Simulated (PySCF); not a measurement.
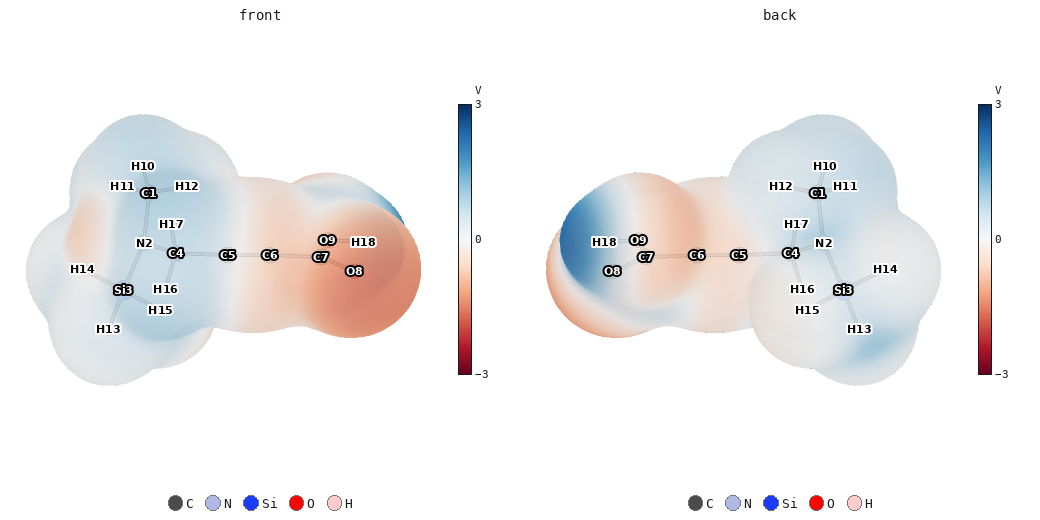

*C₅H₉NO₂Si (SMILES CN([SiH3])CC#CC(=O)O). The molecular electrostatic potential painted on the density surface at 0.001 e/bohr³, seen from the front and from behind; red is negative and blue positive.*

Geometry: GFN2-xTB.

Method: PBE0/pcSseg-1, SCF density, gas phase, non-relativistic in PySCF.

```xyz
18

C    -1.7753    0.6581    0.5983
N    -1.4658   -0.3822   -0.3516
Si   -1.5861   -0.1117   -2.0509
C    -0.5291   -1.3519    0.1674
C     0.8045   -0.8129    0.3509
C     1.8651   -0.2564    0.4774
C     3.1766    0.3015    0.6494
O     4.1688   -0.3340    0.8927
O     3.1709    1.6368    0.5094
H    -2.1611    0.2143    1.5214
H    -2.5369    1.3111    0.1806
H    -0.8965    1.2629    0.8489
H    -1.6089   -1.4557   -2.6296
H    -2.8517    0.5993   -2.2182
H    -0.4946    0.6640   -2.6572
H    -0.4712   -2.1959   -0.5253
H    -0.8867   -1.7238    1.1390
H     4.0691    1.9826    0.6292
```

### Where is the surface potential most negative and most positive?

The most negative region (about −1.5 V) lies over O8, the most positive (about +2.2 V) over H18. O8 is a likely acceptor of a hydrogen bond.

Run time: the PBE0/pcSseg-1 NMR shielding run behind this (18 atoms in its input) took 88 s (wall time) on one thread of Arm Neoverse N1, with a peak memory of 0.92 GiB. The host was shared with other jobs.
